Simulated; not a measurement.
## Cs2TlCoF6 (Fm-3m): converging the G0W0 gap

Aim: see how the G0W0 gap of Cs2TlCoF6 (Fm-3m) on PBE moves with empty bands and screening cutoff, and what each rung costs.

Calculated with an electronic-structure code; G0W0 on PBE, plane waves, PAW; PAW set soft_1.

In doubt: one-shot GW on d or f shells is unsure, so the values of those runs are not to be relied on.

### 1. The starting structure

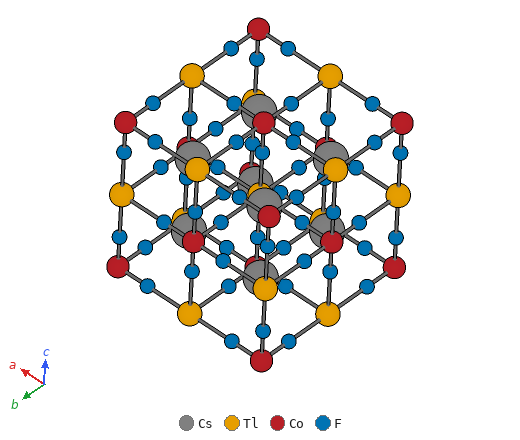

Start, viewed from a free direction; caesium grey, thallium orange, cobalt red, fluorine blue. This picture shows the conventional cell, with its axes. Some periodic images of atoms are drawn too.

The cell and positions are those that the Materials Project relaxed with its own functionals (PBE, PBE+U or r2SCAN), kept fixed. Spin-orbit coupling is left out unless a step names it.

### 2. 174 empty bands, screening to 54 eV

Now the one-shot GW correction: screening in the RPA, then the self-energy of the levels asked for. This step takes PAW set soft_1 files.

File input.yaml:

```yaml
crystal:
  lattice:
    - [0.0, 4.5913357458, 4.5913357458]
    - [4.5913357458, 0.0, 4.5913357458]
    - [4.5913357458, 4.5913357458, 0.0]
  atoms:
    - { symbol: Cs, position: [0.25, 0.25, 0.25] }
    - { symbol: Cs, position: [0.75, 0.75, 0.75] }
    - { symbol: Tl, position: [0.5, 0.5, 0.5] }
    - { symbol: Co, position: [0.0, 0.0, 0.0] }
    - { symbol: F, position: [0.206089, 0.206089, 0.793911] }
    - { symbol: F, position: [0.206089, 0.793911, 0.793911] }
    - { symbol: F, position: [0.793911, 0.793911, 0.206089] }
    - { symbol: F, position: [0.206089, 0.793911, 0.206089] }
    - { symbol: F, position: [0.793911, 0.206089, 0.793911] }
    - { symbol: F, position: [0.793911, 0.206089, 0.206089] }
kpoints:
  mp_grid: { grid: [4, 4, 4] }
hamiltonian:
  xc: pbe
  pseudopotentials: { kind: paw, paw: { folder: soft_1 } }
scf:
  occupations: { method: fixed }
gw:
  n_empty_bands: 174
  ecut_chi: 54
  qp_bands: [v3, c3]
  qp_kpoints: band_edges
  screening: { model: contour_deformation }
```

Launch:

```console
$ dft run input.yaml --threads 2 --pin off --max-ram 92160MiB --backend cuda --events-out ev --progress --plain --runs-dir out --devices 1 --max-vram 13GiB
```

Numbers of over 12 decimals in the logs are rounded to 6 here.

Log:

```text
GPUs: using 1 of 1 available (devices: 1).
Engine: dft, x86_64-unknown-linux-gnu
Pseudopotentials: kind: paw
Pseudopotential: Cs, paw, valence charge 9, recommended cutoff 420 eV (normal), soft_1/Cs.paw
Pseudopotential: Tl, paw, valence charge 13, recommended cutoff 420 eV (normal), soft_1/Tl.paw
Pseudopotential: Co, paw, valence charge 17, recommended cutoff 420 eV (normal), soft_1/Co.paw
Pseudopotential: F, paw, valence charge 7, recommended cutoff 420 eV (normal), soft_1/F.paw
Functional definition: PBE
  parameter kappa = 0.804
  parameter beta = 0.066725
  exchange = pbe_x(kappa = kappa, mu = beta*pi^2/3)
  correlation = pbe_c(beta = beta)
device memory: the entry about to start is reckoned to put 2.7 GiB on a device that reports 54.7 GiB free (of which the cap on the GPU budget leaves the run 13.0 GiB)
GPU FFT provider: cuFFT
GPU libraries: cuBLAS 13.8.2, cuFFT 12.4.0, cuSOLVER 12.3.4
Crystal: 10 atoms, lattice volume = 193.574 Å³
Basis set: ecut = 420 eV, 3767 PW (Γ)
Bands: 55, of which v1, the nominal top of the filled ones, is band 45 counted from 1 (44 counted from 0)
Symmetry: 48 space group operations
Space group: Fm-3m (ITA 225), of the structure as read, at distance tolerance 5.8e-5 Å
k-points: 8 of 64
Non-local potential: Cs, projectors of the file, l = 0: 3, l = 1: 2, l = 2: 2, l = 3: 2
Non-local potential: Tl, projectors of the file, l = 0: 2, l = 1: 2, l = 2: 2, l = 3: 1
Non-local potential: Co, projectors of the file, l = 0: 3, l = 1: 2, l = 2: 3, l = 3: 1
Non-local potential: F, projectors of the file, l = 0: 2, l = 1: 2, l = 2: 1
PAW form: soft (Blöchl's): semilocal exchange-correlation on the pseudo side does not see the compensation charge
PAW one-centre angular grid: Cs, 194 points (default); XC on 64 Gauss nodes
PAW one-centre angular grid: Tl, 590 points (default); XC on 64 Gauss nodes
PAW one-centre angular grid: Co, 590 points (default); XC on 64 Gauss nodes
PAW one-centre angular grid: F, 110 points (default); XC on 64 Gauss nodes
Initial density: superposition of atomic densities (chi_scale 0.1, normalization cell, long waves kept (reshape's long-wave potential 0.02 eV rms))
Initial wavefunctions: pseudopotential atomic-orbital guess
GPU buffer pool allocated for 91125 grid points (all kernels)
GPU transforms: local potential and band sums: pruned to the plane-wave sphere, on 45×45×45
Functional: x = pbe(κ = 0.804, μ = 0.219515), c = pbe(β = 0.066725)
SCF iter   1: F=—  HF=-32793.009182 eV  |F-HF|=—  |Δ(HF+E_count)|=         —  Δρ=3.12e-1  dr2=1.51e2  ethr=3.10e-3  ⟨swp⟩=4.9  Hψ=1391  notcnv=0  defer=63
preconditioner: auto → Resta (q_TF=auto, 2.401 Å⁻¹)  ε∞=4.6  [insulator: Δε(μ)=0.039 eV  Ē_g=12.657 eV  n_scr=58 (ndim 8)  ℏωp=24.2 eV  f_vac=0.009  ε∞_Penn≈4.6]
SCF iter   2: F=—  HF=-32826.668339 eV  |F-HF|=—  |Δ(HF+E_count)|=    3.37e1  Δρ=5.55e-1  dr2=6.08e2  ethr=3.10e-3  ⟨swp⟩=4.1  Hψ=1431  notcnv=0  defer=51  recentre
SCF iter   3: F=—  HF=-32772.222438 eV  |F-HF|=—  |Δ(HF+E_count)|=    5.44e1  Δρ=7.81e-2  dr2=1.03e1  ethr=3.10e-3  ⟨swp⟩=3.0  Hψ=1282  notcnv=0  defer=62
SCF iter   4: F=—  HF=-32770.804391 eV  |F-HF|=—  |Δ(HF+E_count)|=    1.42e0  Δρ=3.23e-2  dr2=1.47e0  ethr=3.10e-3  ⟨swp⟩=2.6  Hψ=761  notcnv=0  defer=64
SCF iter   5: F=—  HF=-32770.473758 eV  |F-HF|=—  |Δ(HF+E_count)|=   3.31e-1  Δρ=1.38e-2  dr2=3.28e-1  ethr=1.63e-3  ⟨swp⟩=2.0  Hψ=793  notcnv=0  defer=64
SCF iter   6: F=—  HF=-32770.466159 eV  |F-HF|=—  |Δ(HF+E_count)|=   7.60e-3  Δρ=8.98e-3  dr2=1.55e-1  ethr=3.64e-4  ⟨swp⟩=1.6  Hψ=519  notcnv=0  defer=64
SCF iter   7: F=—  HF=-32770.454107 eV  |F-HF|=—  |Δ(HF+E_count)|=   1.21e-2  Δρ=2.09e-3  dr2=1.12e-2  ethr=1.73e-4  ⟨swp⟩=2.0  Hψ=443  notcnv=0  defer=64
SCF iter   8: F=—  HF=-32770.451774 eV  |F-HF|=—  |Δ(HF+E_count)|=   2.33e-3  Δρ=1.36e-3  dr2=6.09e-3  ethr=1.24e-5  ⟨swp⟩=2.0  Hψ=552  notcnv=0  defer=64
SCF iter   9: F=—  HF=-32770.449863 eV  |F-HF|=—  |Δ(HF+E_count)|=   1.91e-3  Δρ=1.64e-4  dr2=1.49e-4  ethr=6.76e-6  ⟨swp⟩=2.0  Hψ=585  notcnv=0  defer=64
SCF iter  10: F=—  HF=-32770.449842 eV  |F-HF|=—  |Δ(HF+E_count)|=   2.13e-5  Δρ=8.70e-5  dr2=1.99e-5  ethr=1.65e-7  ⟨swp⟩=2.0  Hψ=681  notcnv=0  defer=54
SCF iter  11: F=—  HF=-32770.449845 eV  |F-HF|=—  |Δ(HF+E_count)|=   2.87e-6  Δρ=7.03e-5  dr2=7.23e-6  ethr=2.22e-8  ⟨swp⟩=2.0  Hψ=645  notcnv=0  defer=37
SCF iter  12: F=—  HF=-32770.449844 eV  |F-HF|=—  |Δ(HF+E_count)|=   5.04e-7  Δρ=4.41e-5  dr2=2.68e-6  ethr=8.04e-9  ⟨swp⟩=2.0  Hψ=617  notcnv=0  defer=37
SCF iter  13: F=—  HF=-32770.449844 eV  |F-HF|=—  |Δ(HF+E_count)|=   3.08e-7  Δρ=1.32e-5  dr2=2.58e-7  ethr=2.98e-9  ⟨swp⟩=1.1  Hψ=404  notcnv=0  defer=37
SCF iter  14: F=-32770.449844 eV  HF=-32770.449844 eV  |F-HF|=7.00e-9  |Δ(HF+E_count)|=   9.21e-9  Δρ=2.71e-6  dr2=9.92e-9  ethr=1.11e-10  ⟨swp⟩=9.8  Hψ=1622  notcnv=0
SCF 1 converged in 14 iterations: F = -32770.449844 eV  dr2 = 9.92e-9
  greatest PAW one-centre occupation: 1.000 electrons in one spin orbital (limit 2), on the Co atom at site 3 (counted from 0), in its partial waves of l = 0
device memory: the entry about to start is reckoned to put 3.3 GiB on a device that reports 54.7 GiB free (of which the cap on the GPU budget leaves the run 13.0 GiB)
NSCF: frozen V_eff on 8 k-points
[...]
E_kinetic    = 2024.799541
  E_local      = -10958.239117  (includes V_loc(G=0)·N_el)
  E_nonlocal   = 1317.114571
  E_hartree    = 4612.718051
  E_xc         = -1100.622808
  E_vxc        = -1110.670462  (∫ρ·V_xc dr)
  E_paw        = -23100.538171  (= ΣΔE_a)
  E_vpaw       = -1234.321087  (= ΣTr[D̂ρ^β])
  E_aug_tail   = 0.004027  (compensation charges beyond the density's cutoff)
  E_ewald      = -5565.685939
  E_smearing   = -0.000000  (= −TS)
  E_closure    = 0.000000  (closes the sum)
  Σ components = -32770.449844   (vs F -32770.449844, Δ=0.00e0)
--- Band table (eV; the first three rows and the last of 8) ---
  k-point 0: bands = [... 41 lower, 2.7597, 5.2297, 5.2297, 5.2297, 6.8603, 6.8603, 9.4643, 9.4643, ... 6 higher]
  k-point 1: bands = [... 41 lower, 3.3068, 5.2070, 5.2261, 5.2261, 6.7064, 6.7064, 9.3796, 9.7972, ... 6 higher]
  k-point 2: bands = [... 41 lower, 3.6120, 5.1785, 5.2215, 5.2215, 6.5730, 6.5730, 9.5098, 10.1229, ... 6 higher]
  k-point 7: bands = [... 41 lower, 3.0696, 5.1933, 5.1933, 5.2368, 6.6719, 7.0934, 9.8397, 9.8397, ... 6 higher]
--- G₀W₀: contour deformation, 7 samples at zero and on the imaginary axis and 3 off it, 64 q-points, 174 empty bands' worth ---
  eigenvalues of the whole cell's RPA ε∞ on this k-mesh (on a slab, of 1 + 4πα/V) = 3.0847, 3.0847, 3.0847; static W/v taken at q = 0 is 0.324185
  bands read: the sum over 219 bands ends inside a degenerate multiplet in 2 slots, whose members it reads at an even weight; the widest, k=0: bands 218 to 220 (counted from 1) at 2/3 each
  gw.qp_kpoints: band_edges: 8 of 8 stored k-points solved, in 1 pass; an edge of the gap read off the rows below is read off those points alone
  `?` marks the rows in doubt; gw_qp.tsv's column doubts and the gw_qp event give each row's grounds
    ik  band        ε_KS         Σx   Σc(E_QP)       V_xc       Z   E_QP_lin       E_QP  E_QP is
     0    43      5.2297   -41.9327     8.2046   -32.8017  0.6631     4.2589     4.3034  root
     0    44      5.2297   -41.9327     8.2046   -32.8017  0.6631     4.2589     4.3034  root
     0    45      5.2297   -41.9327     8.2046   -32.8017  0.6631     4.2589     4.3034  root
     0    46      6.8603   -24.2072    -6.1652   -32.6160  0.6765     9.3668     9.1039  root ?
     0    47      6.8603   -24.2072    -6.1652   -32.6160  0.6765     9.3668     9.1039  root ?
     0    48      9.4643    -7.1142    -3.1685   -11.2637  0.8154    10.4663    10.4453  root
     1    43      5.2070   -41.9179     8.2245   -32.7732  0.6616     4.2419     4.2868  root
     1    44      5.2261   -41.9626     8.2186   -32.8191  0.6626     4.2566     4.3012  root
     1    45      5.2261   -41.9626     8.2186   -32.8191  0.6626     4.2566     4.3012  root
     1    46      6.7064   -23.2590    -5.9866   -31.5008  0.6869     9.1821     8.9616  root ?
     1    47      6.7064   -23.2590    -5.9866   -31.5008  0.6869     9.1821     8.9616  root ?
     1    48      9.3796    -7.2481    -3.1949   -11.3866  0.8182    10.3460    10.3232  root
     2    43      5.1785   -41.8371     8.2327   -32.6928  0.6600     4.2218     4.2670  root
     2    44      5.2215   -41.9717     8.2257   -32.8235  0.6621     4.2546     4.2990  root
     2    45      5.2215   -41.9717     8.2257   -32.8235  0.6621     4.2546     4.2990  root
     2    46      6.5730   -22.6502    -5.9009   -30.8026  0.6938     9.0354     8.8245  root ?
     2    47      6.5730   -22.6502    -5.9009   -30.8026  0.6938     9.0354     8.8245  root ?
     2    48      9.5098    -7.8286    -3.1805   -11.9678  0.8128    10.4872    10.4686  root
     3    43      5.1965   -41.9066     8.2332   -32.7540  0.6611     4.2318     4.2771  root
     3    44      5.2305   -42.0262     8.2320   -32.8690  0.6624     4.2609     4.3053  root
     3    45      5.2305   -42.0262     8.2320   -32.8690  0.6624     4.2609     4.3053  root
     3    46      6.7096   -22.6246    -5.7965   -30.6230  0.6924     9.1146     8.9115  root ?
     3    47      6.8652   -24.2559    -6.1723   -32.6731  0.6761     9.3744     9.1101  root ?
     3    48      9.4715    -8.6893    -3.4575   -13.1676  0.7811    10.5306    10.4923  root ?
     4    43      5.1814   -41.8868     8.2447   -32.7278  0.6600     4.2216     4.2670  root
     4    44      5.2176   -42.0249     8.2450   -32.8588  0.6615     4.2519     4.2965  root
     4    45      5.2294   -42.0727     8.2473   -32.9011  0.6620     4.2607     4.3051  root
     4    46      6.7200   -23.4299    -6.0117   -31.7037  0.6854     9.2055     8.9822  root ?
     4    47      6.8722   -23.2806    -5.7758   -31.2184  0.6860     9.2564     9.0342  root ?
     4    48      9.6280    -8.3431    -3.1529   -12.4946  0.8012    10.6309    10.6266  root
     5    43      5.2003   -41.9653     8.2457   -32.8017  0.6608     4.2373     4.2823  root
     5    44      5.2060   -41.9093     8.2231   -32.7682  0.6614     4.2433     4.2879  root
     5    45      5.2255   -42.0247     8.2388   -32.8613  0.6621     4.2564     4.3010  root
     5    46      6.5716   -22.6165    -5.9090   -30.7782  0.6940     9.0355     8.8242  root ?
     5    47      6.8339   -23.4972    -5.9047   -31.6223  0.6838     9.2692     9.0543  root ?
     5    48      9.6608    -8.4465    -3.2882   -12.7811  0.7880    10.6890    10.7072  root
     6    43      5.1621   -41.8639     8.2586   -32.6939  0.6590     4.2045     4.2506  root
     6    44      5.2370   -42.1583     8.2626   -32.9705  0.6619     4.2675     4.3118  root
     6    45      5.2370   -42.1583     8.2626   -32.9705  0.6619     4.2675     4.3118  root
     6    46      6.8695   -24.2958    -6.1795   -32.7215  0.6757     9.3815     9.1158  root ?
     6    47      7.1586   -24.1392    -5.8867   -32.1452  0.6725     9.5266     9.2778  root ?
     6    48      9.5212    -8.4258    -3.0091   -12.3835  0.8105    10.4907    10.4698  root
     7    43      5.1933   -41.9452     8.2496   -32.7790  0.6604     4.2316     4.2768  root
     7    44      5.1933   -41.9452     8.2496   -32.7790  0.6604     4.2316     4.2768  root
     7    45      5.2368   -42.1591     8.2631   -32.9709  0.6619     4.2673     4.3116  root
     7    46      6.6719   -23.1657    -5.9875   -31.4147  0.6881     9.1536     8.9334  root ?
     7    47      7.0934   -24.1739    -5.9307   -32.2481  0.6736     9.4885     9.2369  root ?
     7    48      9.8397    -8.3957    -3.0817   -12.5042  0.8000    10.8590    10.8665  root
[key lines of the parts left out:]
SCF converged after 14 iterations
Free energy (F): -32770.449844 eV
Fermi energy:    5.236983 eV
```

It took 11 s on 1 × NVIDIA H100 80GB HBM3 (shared by 6 runs) with 2 threads of AMD EPYC 7R13 (Zen 3), shared host; peak memory 1.3 GiB; 14 s of CPU time.

This step gave:

| Quantity | Value |
| --- | --- |
| bands summed | 219 |
| RPA ε∞ on this mesh (eigenvalues) | 3.085, 3.085, 3.085 |
| plane waves in the screening matrix | 169 |
| q-points in the mesh | 64 |
| G0W0 gap on the mesh | 4.512 eV |
| k of the valence top | 0, -0.5, -0.5 |
| k of the conduction bottom | 0, 0.25, -0.25 |
| starting gap on the mesh | 1.335 eV |
| Z at the valence top | 0.6619 |
| Z at the conduction bottom | 0.6940 |
| least direct G0W0 gap on the computed points | 4.523 eV |

The gap on the mesh goes from 1.33 eV to 4.51 eV, a correction of +3.18 eV. The program marks an edge row as in doubt. Between the two edge states, bare exchange in place of the xc potential would open the gap by 17.35 eV, and correlation takes back 14.17 eV.

### 3. 493 empty bands, screening to 108 eV

Bands and screening cutoff are moved together, since each hides the error of the other.

input.yaml: that of step 2 with these lines changed.

```diff
@@ -24,4 +24,4 @@
 gw:
-  n_empty_bands: 174
-  ecut_chi: 54
+  n_empty_bands: 493
+  ecut_chi: 108
   qp_bands: [v3, c3]
```

Log:

```text
GPUs: using 1 of 1 available (devices: 1).
[...]
GPU FFT provider: cuFFT
GPU libraries: cuBLAS 13.8.2, cuFFT 12.4.0, cuSOLVER 12.3.4
Crystal: 10 atoms, lattice volume = 193.574 Å³
Basis set: ecut = 420 eV, 3767 PW (Γ)
Bands: 55, of which v1, the nominal top of the filled ones, is band 45 counted from 1 (44 counted from 0)
Symmetry: 48 space group operations
[...]
k-points: 8 of 64
[...]
GPU buffer pool allocated for 91125 grid points (all kernels)
[...]
SCF iter   1: F=—  HF=-32793.009182 eV  |F-HF|=—  |Δ(HF+E_count)|=         —  Δρ=3.12e-1  dr2=1.51e2  ethr=3.10e-3  ⟨swp⟩=4.9  Hψ=1391  notcnv=0  defer=63
[...]
SCF iter  14: F=-32770.449844 eV  HF=-32770.449844 eV  |F-HF|=7.00e-9  |Δ(HF+E_count)|=   9.21e-9  Δρ=2.71e-6  dr2=9.92e-9  ethr=1.11e-10  ⟨swp⟩=9.8  Hψ=1622  notcnv=0
SCF 1 converged in 14 iterations: F = -32770.449844 eV  dr2 = 9.92e-9
[...]
NSCF: frozen V_eff on 8 k-points
[...]
G₀W₀ screening: q 1/8
[... further progress lines ...]
[...]
SCF converged after 14 iterations
Free energy (F): -32770.449844 eV
[...]
Internal energy: -32770.449844 eV  (E = F + TS)
E sigma→0 (E₀):  -32770.449844 eV
Fermi energy:    5.236983 eV
[...]
--- Band table (eV; the first three rows and the last of 8) ---
  k-point 0: bands = [... 41 lower, 2.7597, 5.2297, 5.2297, 5.2297, 6.8603, 6.8603, 9.4643, 9.4643, ... 6 higher]
  k-point 1: bands = [... 41 lower, 3.3068, 5.2070, 5.2261, 5.2261, 6.7064, 6.7064, 9.3796, 9.7972, ... 6 higher]
[...]
0    47      6.8603   -24.2072    -6.5291   -32.6160  0.6683     8.8796     8.7400  root ?
     0    48      9.4643    -7.1142    -3.3858   -11.2637  0.8140    10.2457    10.2279  root
     1    43      5.2070   -41.9179     8.5616   -32.7732  0.6485     4.6061     4.6239  root
     1    44      5.2261   -41.9626     8.5564   -32.8191  0.6496     4.6213     4.6390  root
     1    45      5.2261   -41.9626     8.5564   -32.8191  0.6496     4.6213     4.6390  root
     1    46      6.7064   -23.2590    -6.3961   -31.5008  0.6787     8.6886     8.5522  root ?
     1    47      6.7064   -23.2590    -6.3961   -31.5008  0.6787     8.6886     8.5522  root ?
     1    48      9.3796    -7.2481    -3.3898   -11.3866  0.8170    10.1430    10.1283  root
[...]
2    46      6.5730   -22.6502    -6.3200   -30.8026  0.6856     8.5345     8.4055  root ?
     2    47      6.5730   -22.6502    -6.3200   -30.8026  0.6856     8.5345     8.4055  root ?
[...]
3    46      6.7096   -22.6246    -6.2012   -30.6230  0.6845     8.6321     8.5067  root ?
     3    47      6.8652   -24.2559    -6.5363   -32.6731  0.6678     8.8866     8.7461  root ?
[...]
6    46      6.8695   -24.2958    -6.5435   -32.7215  0.6674     8.8930     8.7517  root ?
     6    47      7.1586   -24.1392    -6.2268   -32.1452  0.6646     9.0723     8.9378  root ?
[...]
7    43      5.1933   -41.9452     8.5884   -32.7790  0.6473     4.5979     4.6156  root
     7    44      5.1933   -41.9452     8.5884   -32.7790  0.6473     4.5979     4.6156  root
     7    45      5.2368   -42.1591     8.6059   -32.9709  0.6489     4.6371     4.6544  root
     7    46      6.6719   -23.1657    -6.4008   -31.4147  0.6799     8.6556     8.5201  root ?
     7    47      7.0934   -24.1739    -6.2756   -32.2481  0.6657     9.0275     8.8921  root ?
     7    48      9.8397    -8.3957    -3.2760   -12.5042  0.7985    10.6661    10.6722  root
```

The job ended after 20 s (1 × NVIDIA H100 80GB HBM3 (shared by 6 runs) with 2 threads; peak memory 2 GiB; 26 s of CPU time).

Numbers from this step:

* bands summed: 538
* RPA ε∞ on this mesh (eigenvalues): 3.080, 3.080, 3.080
* plane waves in the screening matrix: 531
* q-points in the mesh: 64
* G0W0 gap on the mesh: 3.750 eV
* k of the valence top: 0, -0.5, -0.5
* k of the conduction bottom: 0, 0.25, -0.25
* starting gap on the mesh: 1.335 eV
* Z at the valence top: 0.6489
* Z at the conduction bottom: 0.6858
* least direct G0W0 gap on the computed points: 3.764 eV

Against the run with 4×4×4 mesh, 174 empty bands, screening to 54 eV, PAW set soft_1 files, the gap moves by −0.76 eV.

### 4. 1061 empty bands, screening to 180 eV

input.yaml: that of step 3 with these lines changed.

```diff
@@ -24,4 +24,4 @@
 gw:
-  n_empty_bands: 493
-  ecut_chi: 108
+  n_empty_bands: 1061
+  ecut_chi: 180.0
   qp_bands: [v3, c3]
```

Log:

```text
GPUs: using 1 of 1 available (devices: 1).
[...]
GPU FFT provider: cuFFT
GPU libraries: cuBLAS 13.8.2, cuFFT 12.4.0, cuSOLVER 12.3.4
Crystal: 10 atoms, lattice volume = 193.574 Å³
Basis set: ecut = 420 eV, 3767 PW (Γ)
Bands: 55, of which v1, the nominal top of the filled ones, is band 45 counted from 1 (44 counted from 0)
Symmetry: 48 space group operations
[...]
k-points: 8 of 64
[...]
5    46      6.5716   -22.6165    -6.5546   -30.7782  0.6781     8.2836     8.1786  root ?
[...]
7    45      5.2368   -42.1591     8.5953   -32.9709  0.6367     4.6234     4.6438  root
     7    46      6.6719   -23.1657    -6.6193   -31.4147  0.6724     8.4001     8.3015  root
     7    47      7.0934   -24.1739    -6.4937   -32.2481  0.6591     8.7556     8.6740  root
     7    48      9.8397    -8.3957    -3.3842   -12.5042  0.7993    10.5707    10.5640  root
[key lines of the parts left out:]
SCF converged after 14 iterations
Free energy (F): -32770.449844 eV
Fermi energy:    5.236983 eV
```

The job ended after 73 s (1 × NVIDIA H100 80GB HBM3 (shared by 6 runs) with 2 threads; peak memory 3.8 GiB).

This step gave:

```yaml
bands_summed: 1106
rpa_eps_infinity_on_this_mesh_eigenvalues: 3.066, 3.066, 3.066
plane_waves_in_the_screening_matrix: 1067
g0w0_gap_on_the_mesh: 3.535 eV
k_of_the_valence_top: 0, -0.5, -0.5
k_of_the_conduction_bottom: 0, 0.25, -0.25
starting_gap_on_the_mesh: 1.335 eV
least_direct_g0w0_gap_on_the_computed_points: 3.549 eV
```

Against the run with 4×4×4 mesh, 493 empty bands, screening to 108 eV, PAW set soft_1 files, the gap moves by −0.22 eV.

[end of part 1 of 2]

[Paths, hosts, dates, memory and timing lines, banners, echoed tables and standing remarks are left out of the program output.]

[Logs are printed without paths, hosts, clocks, repeated set-up lines and the standing remarks that a program may print on its own settings, such as how far it seeks lower states.]

[Runs of the session that timed out or met a known fault of the program may be left out.]

[Cells called generated may have been cut or substituted from an entry of the Crystallography Open Database or the Materials Project.]

[Hosts, paths, dates, database ids (printed as entryN), source tags and the programs' standing remarks are cut or masked in the printed files.]
